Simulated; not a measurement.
# BaTiO₃: single-point calculation

System: BaTiO₃ (Pm-3m, 20 atoms in the cell).
Method: DFT, PBEsol, plane waves, PAW, Ueff = 5 eV on Ti d, no spin polarisation.

The structure was built on a prototype by a generator; it need not be a known phase. Figures and captions count atoms from 1; the log counts them from 0 in places.

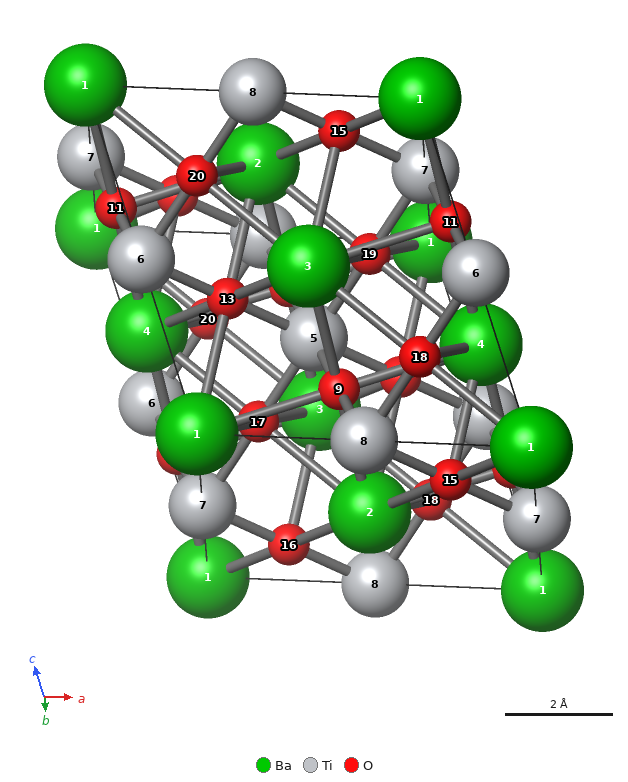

*The structure as given in the input (ball-and-stick view of the cell of the calculation, seen at an oblique angle; atoms are numbered from 1 in the order of the input).*

### The input
```yaml
crystal:
  lattice:
    - [-3.9698982315, 3.9698982315, 3.9698982315]
    - [3.9698982315, -3.9698982315, 3.9698982315]
    - [3.9698982315, 3.9698982315, -3.9698982315]
  atoms:
    - { symbol: Ba, position: [0.0, 0.0, 0.0] }
    - { symbol: Ba, position: [0.5, 0.5, 0.0] }
    - { symbol: Ba, position: [0.5, 0.0, 0.5] }
    - { symbol: Ba, position: [0.0, 0.5, 0.5] }
    - { symbol: Ti, position: [0.5, 0.5, 0.5] }
    - { symbol: Ti, position: [0.0, 0.0, 0.5] }
    - { symbol: Ti, position: [0.0, 0.5, 0.0] }
    - { symbol: Ti, position: [0.5, 0.0, 0.0] }
    - { symbol: O, position: [0.5, 0.25, 0.25] }
    - { symbol: O, position: [0.0, 0.75, 0.25] }
    - { symbol: O, position: [0.0, 0.25, 0.75] }
    - { symbol: O, position: [0.5, 0.75, 0.75] }
    - { symbol: O, position: [0.25, 0.25, 0.5] }
    - { symbol: O, position: [0.75, 0.75, 0.5] }
    - { symbol: O, position: [0.75, 0.25, 0.0] }
    - { symbol: O, position: [0.25, 0.75, 0.0] }
    - { symbol: O, position: [0.25, 0.5, 0.25] }
    - { symbol: O, position: [0.75, 0.0, 0.25] }
    - { symbol: O, position: [0.75, 0.5, 0.75] }
    - { symbol: O, position: [0.25, 0.0, 0.75] }
kpoints:
  mp_grid: { grid: [4, 4, 4] }
hamiltonian:
  xc: pbesol
  hubbard: { sites: [{ species: Ti, l: d, u_eff: 5.0 }], double_counting: fll }
scf:
  occupations: { method: gaussian, width: 0.02 }
output:
  forces: true
  eigenvalues: true
  stress: true
accuracy: low
```

Hardware: 8 threads of Arm Neoverse V1, 24 GiB of memory available, shared host.

Run as:
```bash
dft run input.yaml --threads 8 --pin off --max-ram 14336MiB --backend cpu --events-out ev --progress --plain --runs-dir out
```

### Log
```
Ba: projections on atomic orbitals take those of the free atom [Kr 4d10] 5s2 5p6 6s2, of charge +0.00 (hamiltonian.pseudopotentials.projection_atoms); the dataset's partial waves leave at most 9.7e-6 of an orbital's norm unspanned inside its sphere
Ti: projections on atomic orbitals take those of the free atom [Ne] 3s2 3p6 3d2 4s2, of charge +0.00 (hamiltonian.pseudopotentials.projection_atoms); the dataset's partial waves leave at most 4.1e-7 of an orbital's norm unspanned inside its sphere
O: projections on atomic orbitals take those of the free atom [He] 2s2 2p4, of charge +0.00 (hamiltonian.pseudopotentials.projection_atoms); the dataset's partial waves leave at most 1.9e-8 of an orbital's norm unspanned inside its sphere
Engine: dft, aarch64-unknown-linux-gnu
Pseudopotentials: kind: paw
Pseudopotential: Ba, paw, valence charge 10, recommended cutoff 420 eV (normal), Ba.paw
Pseudopotential: Ti, paw, valence charge 12, recommended cutoff 420 eV (normal), Ti.paw
Pseudopotential: O, paw, valence charge 6, recommended cutoff 420 eV (normal), O.paw
Functional definition: PBEsol
  exchange = pbesol_x
  correlation = pbesol_c
Crystal: 20 atoms, lattice volume = 250.264 Å³
Basis set: ecut = 420 eV, 4921 PW (Γ), exchange–correlation on 96×96×96 points (8 copies of the dense FFT grid, shifted against one another)
Bands: 100, of which v1, the nominal top of the filled ones, is band 80 counted from 1 (79 counted from 0)
Symmetry: 192 space group operations
Space group: Pm-3m (ITA 221), of the structure as read, at distance tolerance 6.3e-5 Å
k-points: 8 of 64
Non-local potential: Ba, projectors of the file, l = 0: 3, l = 1: 2, l = 2: 2, l = 3: 2
Non-local potential: Ti, projectors of the file, l = 0: 3, l = 1: 2, l = 2: 3, l = 3: 1
Non-local potential: O, projectors of the file, l = 0: 2, l = 1: 2, l = 2: 1
PAW form: soft (Blöchl's): semilocal exchange-correlation on the pseudo side does not see the compensation charge
PAW frozen core: Ba, regenerated for the run's functional, and the local potential with it (the file was generated under x = pbe(κ = 0.804, μ = 0.2195149727645171), c = pbe(β = 0.06672455060314922))
PAW frozen core: Ti, regenerated for the run's functional, and the local potential with it (the file was generated under x = pbe(κ = 0.804, μ = 0.2195149727645171), c = pbe(β = 0.06672455060314922))
PAW frozen core: O, regenerated for the run's functional, and the local potential with it (the file was generated under x = pbe(κ = 0.804, μ = 0.2195149727645171), c = pbe(β = 0.06672455060314922))
PAW one-centre angular grid: Ba, 194 points (default); XC on 64 Gauss nodes
PAW one-centre angular grid: Ti, 590 points (default); XC on 64 Gauss nodes
PAW one-centre angular grid: O, 110 points (default); XC on 64 Gauss nodes
Initial density: superposition of atomic densities (chi_scale 0.1, normalization cell, long waves of neutral atoms under a Hubbard term (reshape's long-wave potential 0.00 eV rms, cloud 2.81 Å wide))
Initial wavefunctions: pseudopotential atomic-orbital guess
Functional: x = pbesol(κ = 0.804, μ = 0.12345679012345678), c = pbesol(β = 0.046)
SCF iter   1: F=—  HF=-40096.315215 eV  |F-HF|=—  |Δ(HF+E_count)|=         —  Δρ=6.51e-2  dr2=1.52e1  ethr=3.10e-3  ⟨swp⟩=6.4  Hψ=3427  notcnv=0  defer=14
preconditioner: auto → Resta (q_TF=auto, 2.532 Å⁻¹)  ε∞=5.3  [insulator: Δε(μ)=3.607 eV  Ē_g=12.345 eV  σ=0.020 eV  W_gap=1.00  n_scr=78 (ndim 8)  ℏωp=25.7 eV  f_vac=0.000  D(μ)=0.00/eV (n_scr^D=0)  ε∞_Penn≈5.3]
SCF iter   2: F=—  HF=-40093.005744 eV  |F-HF|=—  |Δ(HF+E_count)|=    3.31e0  Δρ=3.14e-2  dr2=2.67e0  ethr=3.10e-3  ⟨swp⟩=4.0  Hψ=1696  notcnv=0  defer=102
SCF iter   3: F=—  HF=-40092.565674 eV  |F-HF|=—  |Δ(HF+E_count)|=   4.40e-1  Δρ=1.22e-2  dr2=4.25e-1  ethr=1.67e-3  ⟨swp⟩=3.0  Hψ=1280  notcnv=0  defer=102
SCF iter   4: F=—  HF=-40092.544767 eV  |F-HF|=—  |Δ(HF+E_count)|=   2.09e-2  Δρ=7.45e-3  dr2=1.27e-1  ethr=2.65e-4  ⟨swp⟩=3.0  Hψ=1382  notcnv=0  defer=105
SCF iter   5: F=—  HF=-40092.531961 eV  |F-HF|=—  |Δ(HF+E_count)|=   1.28e-2  Δρ=1.54e-3  dr2=5.93e-3  ethr=7.94e-5  ⟨swp⟩=3.0  Hψ=1346  notcnv=0  defer=105
SCF iter   6: F=—  HF=-40092.532312 eV  |F-HF|=—  |Δ(HF+E_count)|=   3.51e-4  Δρ=3.82e-4  dr2=3.59e-4  ethr=3.71e-6  ⟨swp⟩=2.0  Hψ=1386  notcnv=0  defer=105
SCF iter   7: F=—  HF=-40092.532374 eV  |F-HF|=—  |Δ(HF+E_count)|=   6.18e-5  Δρ=7.60e-5  dr2=1.04e-5  ethr=2.24e-7  ⟨swp⟩=2.2  Hψ=1307  notcnv=0  defer=105
SCF iter   8: F=—  HF=-40092.532162 eV  |F-HF|=—  |Δ(HF+E_count)|=   2.12e-4  Δρ=1.20e-5  dr2=4.42e-7  ethr=6.50e-9  ⟨swp⟩=2.0  Hψ=1304  notcnv=0  defer=105
SCF iter   9: F=-40092.532162 eV  HF=-40092.532162 eV  |F-HF|=6.87e-9  |Δ(HF+E_count)|=   1.56e-7  Δρ=2.07e-6  dr2=1.00e-8  ethr=6.25e-11  ⟨swp⟩=14.0  Hψ=4449  notcnv=0
SCF 1 converged in 9 iterations: F = -40092.532162 eV  dr2 = 1.00e-8
  greatest PAW one-centre occupation: 0.999 electrons in one spin orbital (limit 2), on the Ti atom at site 7 (counted from 0), in its partial waves of l = 0
```

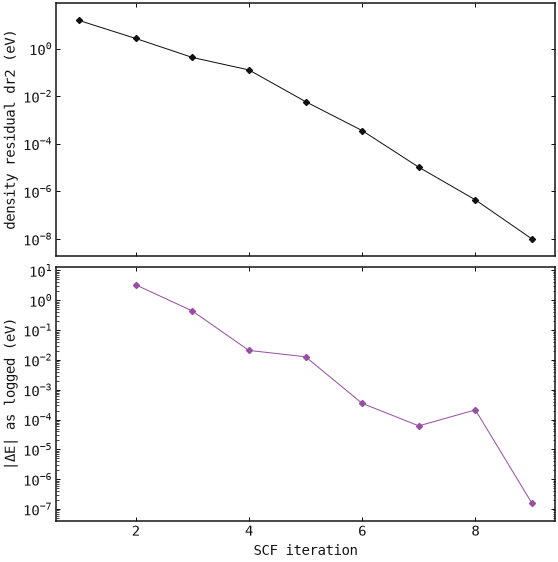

*Convergence of the self-consistent field: density residual dr2 and size of the energy change against the SCF iteration.*

The residual falls at every step.

```
SCF converged after 9 iterations
Free energy (F): -40092.532162 eV
Harris-Foulkes:  -40092.532162 eV  (|F-HF|=6.87e-9)
Internal energy: -40092.532162 eV  (E = F + TS)
E sigma→0 (E₀):  -40092.532162 eV
Fermi energy:    11.937666 eV
--- Per-component energies (eV) ---
  E_band       = -530.644576
  E_kinetic    = 3877.241390
  E_local      = -8209.488481  (includes V_loc(G=0)·N_el)
  E_nonlocal   = 820.554704
  E_hartree    = 3189.692449
  E_xc         = -1948.820368
  E_vxc        = -2177.415057  (∫ρ·V_xc dr)
  E_hubbard    = 16.601677  (on-site DFT+U / exact-exchange correction)
  E_vhub       = 11.566681  (the Hubbard potential's part of the band-sum identity)
  E_paw        = -26463.784578  (= ΣΔE_a)
  E_vpaw       = -1232.517583  (= ΣTr[D̂ρ^β])
  E_aug_tail   = 0.030097  (compensation charges beyond the density's cutoff)
  E_ewald      = -11376.145777
  E_core_change = 1.586725  (= ΣΔE_core)
  E_smearing   = -0.000000  (= −TS)
  E_closure    = 0.000000  (closes the sum)
  Σ components = -40092.532162   (vs F -40092.532162, Δ=0.00e0)
--- Forces (eV/Å), atoms counted from 1 ---
  atom   1  Ba     0.00000000    -0.00000000    -0.00000000
  atom   2  Ba     0.00000000    -0.00000000     0.00000000
  atom   3  Ba     0.00000000    -0.00000000    -0.00000000
  atom   4  Ba     0.00000000    -0.00000000     0.00000000
  atom   5  Ti     0.00000000    -0.00000000     0.00000000
  atom   6  Ti     0.00000000     0.00000000     0.00000000
  atom   7  Ti     0.00000000     0.00000000    -0.00000000
  atom   8  Ti     0.00000000    -0.00000000     0.00000000
  atom   9  O      0.00000000    -0.00000000    -0.00000000
  atom  10  O      0.00000000    -0.00000000    -0.00000000
  atom  11  O      0.00000000    -0.00000000     0.00000000
  atom  12  O      0.00000000     0.00000000     0.00000000
  atom  13  O      0.00000000    -0.00000000     0.00000000
  atom  14  O      0.00000000    -0.00000000     0.00000000
  atom  15  O     -0.00000000    -0.00000000     0.00000000
  atom  16  O     -0.00000000    -0.00000000     0.00000000
  atom  17  O      0.00000000     0.00000000    -0.00000000
  atom  18  O     -0.00000000     0.00000000     0.00000000
  atom  19  O      0.00000000     0.00000000    -0.00000000
  atom  20  O     -0.00000000     0.00000000     0.00000000
  max |Σ_I F_I| component: 1.03e-25 eV/Å
--- Stress (GPa, compression-positive) ---
        1.759619       0.000000       0.000000
       -0.000000       1.759619      -0.000000
        0.000000      -0.000000       1.759619
  P = ⅓ Tr σ = 1.7596 GPa (17.596 kbar)
--- Band table (eV; the first three rows and the last of 8) ---
  k-point 0: bands = ["-46.8457", "-46.8432", "-46.8432", "-46.8432", "-23.1757", "-23.1757", "-23.1757", "-23.1757", "-23.1757", "-23.1757", "-23.1300", "-23.1300", "-23.1300", "-23.1257", "-23.1257", "-23.1257", "-13.8616", "-13.6039", "-13.6039", "-13.6039", "-6.1728", "-5.7402", "-5.7402", "-5.7402", "-5.4130", "-5.4130", "-5.4130", "-5.4130", "-5.4130", "-5.4130", "-5.3464", "-5.3464", "0.9063", "0.9063", "0.9063", "0.9063", "0.9063", "0.9063", "0.9233", "0.9233", "0.9233", "1.3720", "1.3720", "1.3720", "6.1635", "6.1635", "6.1635", "6.7570", "6.7570", "6.7570", "6.7646", "6.7646", "6.7646", "8.1410", "8.1410", "8.1410", "8.1410", "8.1410", "8.1410", "8.2905", "8.2905", "8.2905", "8.8165", "8.8165", "8.8165", "9.5381", "9.5381", "9.5381", "9.8815", "9.8815", "9.8815", "9.8815", "9.8815", "9.8815", "10.5957", "10.5957", "10.5957", "10.6786", "10.6786", "10.6786", "13.1442", "13.1442", "13.1442", "14.5600", "14.5600", "14.7094", "14.7094", "14.7094", "14.7094", "14.7094", "14.7094", "14.9999", "14.9999", "14.9999", "15.4994", "15.4994", "15.4994", "15.7728", "15.7728", "18.1587"]
  k-point 1: bands = ["-46.8454", "-46.8436", "-46.8435", "-46.8435", "-23.1758", "-23.1758", "-23.1693", "-23.1688", "-23.1682", "-23.1682", "-23.1370", "-23.1365", "-23.1329", "-23.1329", "-23.1293", "-23.1264", "-13.8215", "-13.6389", "-13.6117", "-13.6117", "-6.1803", "-5.9548", "-5.8141", "-5.8141", "-5.4004", "-5.3540", "-5.3536", "-5.3536", "-5.3352", "-5.3272", "-5.3272", "-5.2952", "0.7974", "0.7974", "0.8637", "0.8637", "0.9100", "0.9230", "0.9853", "1.0687", "1.1024", "1.1964", "1.1964", "1.3022", "6.2841", "6.2841", "6.4312", "6.9028", "6.9028", "6.9908", "7.1008", "7.1487", "7.1487", "7.8419", "8.0435", "8.0435", "8.0656", "8.1081", "8.2142", "8.2953", "8.3342", "8.3342", "8.6639", "8.6639", "9.0477", "9.1582", "9.2561", "9.4829", "9.5559", "9.8144", "9.8372", "9.8372", "9.8407", "9.8407", "9.9122", "10.3652", "10.3670", "10.5147", "10.5754", "10.5754", "13.3812", "13.4629", "13.5776", "14.4753", "14.5416", "14.5947", "14.5947", "14.7679", "14.7679", "14.7794", "14.7937", "14.9386", "14.9386", "15.2445", "15.4287", "15.9548", "15.9548", "16.3241", "16.3705", "17.9213"]
  k-point 2: bands = ["-46.8446", "-46.8446", "-46.8437", "-46.8437", "-23.1759", "-23.1759", "-23.1535", "-23.1535", "-23.1525", "-23.1525", "-23.1507", "-23.1507", "-23.1501", "-23.1501", "-23.1278", "-23.1278", "-13.7279", "-13.7279", "-13.6195", "-13.6195", "-6.1464", "-6.1464", "-5.8679", "-5.8679", "-5.3747", "-5.3747", "-5.2920", "-5.2920", "-5.2827", "-5.2827", "-5.2617", "-5.2617", "0.6231", "0.6231", "0.8217", "0.8217", "0.9183", "0.9183", "1.1093", "1.1093", "1.1400", "1.1400", "1.2682", "1.2682", "6.3849", "6.3849", "7.0283", "7.0283", "7.3856", "7.3856", "7.4778", "7.4778", "7.5411", "7.5411", "7.5601", "7.5601", "8.0831", "8.0831", "8.0844", "8.0844", "8.4513", "8.4513", "8.6725", "8.6725", "8.7188", "8.7188", "9.1650", "9.1650", "9.6677", "9.6677", "9.7874", "9.7874", "9.8002", "9.8002", "10.1291", "10.1291", "10.2141", "10.2141", "10.2699", "10.2699", "13.9288", "13.9288", "14.0708", "14.0708", "14.2397", "14.2397", "14.4725", "14.4725", "14.8328", "14.8328", "14.8783", "14.8783", "15.1805", "15.1805", "16.6120", "16.6120", "16.6407", "16.6407", "17.4633", "17.4633"]
  k-point 7: bands = ["-46.8438", "-46.8438", "-46.8438", "-46.8431", "-23.1791", "-23.1791", "-23.1791", "-23.1731", "-23.1731", "-23.1731", "-23.1278", "-23.1278", "-23.1278", "-23.1278", "-23.1278", "-23.1278", "-13.7184", "-13.7184", "-13.7184", "-13.5501", "-6.4133", "-6.4133", "-6.4133", "-5.3149", "-5.3149", "-5.3149", "-5.2149", "-5.2149", "-5.2149", "-5.1373", "-5.1373", "-5.1373", "0.1796", "0.1796", "0.1796", "1.1473", "1.1473", "1.1473", "1.1473", "1.1473", "1.1473", "1.4166", "1.4166", "1.4166", "5.9043", "6.5571", "6.5571", "6.5571", "6.7810", "6.7810", "7.7655", "7.7655", "7.7655", "7.7655", "7.7655", "7.7655", "8.5590", "8.5590", "8.5590", "8.7132", "8.7132", "8.7132", "8.7185", "8.7185", "8.7185", "9.0259", "9.0259", "9.0259", "9.0259", "9.0259", "9.0259", "9.9556", "9.9556", "9.9556", "9.9556", "9.9556", "9.9556", "10.7311", "10.7311", "10.7311", "13.2678", "13.2678", "13.2678", "14.6154", "14.6154", "14.6154", "14.6966", "14.6966", "14.6966", "14.6966", "14.6966", "14.6966", "15.2737", "15.2737", "15.2737", "16.6561", "16.6561", "16.6561", "17.4589", "17.4589"]
Occupation matrices written to [file]
```

### Key numbers

| quantity | value |
| --- | --- |
| outcome | converged |
| space group (tolerance 0.01 Å) | Pm-3m (221) |
| electrons treated | 160 |
| free energy | −40092.5322 eV |
| Fermi energy | 11.938 eV |
| gap on the k-point mesh | 2.41 eV |
| pressure | 1.76 GPa |
| largest force (length of the vector) | under 0.001 eV/Å |
| wall time | 4.2 s (CPU time 28 s) |
| peak memory | 1.4 GiB |

### Notes

Settings chosen away from the usual ones: accuracy set to low; hamiltonian.hubbard set to {"sites": [{"species": "Ti", "l": "d", "u_eff": 5.0}], "double_counting": "fll"}; basis.ecutwfc removed. These settings are looser than, or depart from, a standard set-up, so the numbers are not reference values for this system. The input asks for low accuracy.
